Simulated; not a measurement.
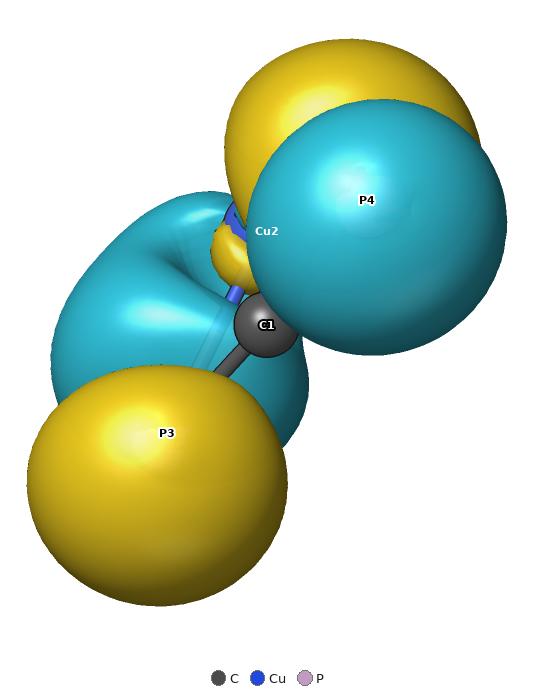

Figure. CCuP₂ (doublet). One frontier orbital at ±0.08 Å⁻³ᐟ² (yellow and cyan are the two phases), seen at an oblique angle.

Geometry: r2SCAN-D4/def2-SVP.

Theory: isolated molecule in a Gaussian basis; Kohn-Sham density functional theory, functional PBE0.

The calculation's input:

```
crystal:
  periodic: [false, false, false]
  atoms:
    - {symbol: C, position_ang: [-0.211724, 0.230963, 0.282186]}
    - {symbol: Cu, position_ang: [0.938943, -0.776256, -0.820387]}
    - {symbol: P, position_ang: [-0.696528, -1.268422, 0.861921]}
    - {symbol: P, position_ang: [0.475949, 1.552785, -0.491930]}
basis:
  gaussian:
    orbitals: def2-TZVPD
output: {forces: true, orbitals: {seedname: orbitals}}
magnetization:
  spin_polarized: true
  initial_magnetization: 1
hamiltonian:
  xc: pbe0
```

Command:

```sh
dft run input.yaml --threads 1 --pin off --max-ram 2610MiB --events-out events.jsonl --progress --plain --runs-dir runs
```

### Which orbital is it: HOMO (β) or LUMO (β)?

The HOMO (β), at −5.74 eV. Its weight (Hirshfeld) is mainly on P4 (about 35 %), P3 (about 35 %) and Cu2 (about 20 %); it is symmetric in the molecular plane (an in-plane orbital: σ, lone-pair or in-plane π type); largely a combination of lone pairs on P4 and P3.

The run behind this (4 atoms in its input) took 34 s (wall time) on one thread of AMD EPYC 7R43 (Zen 3). The host was shared, so the time is rough. The program was a development build.
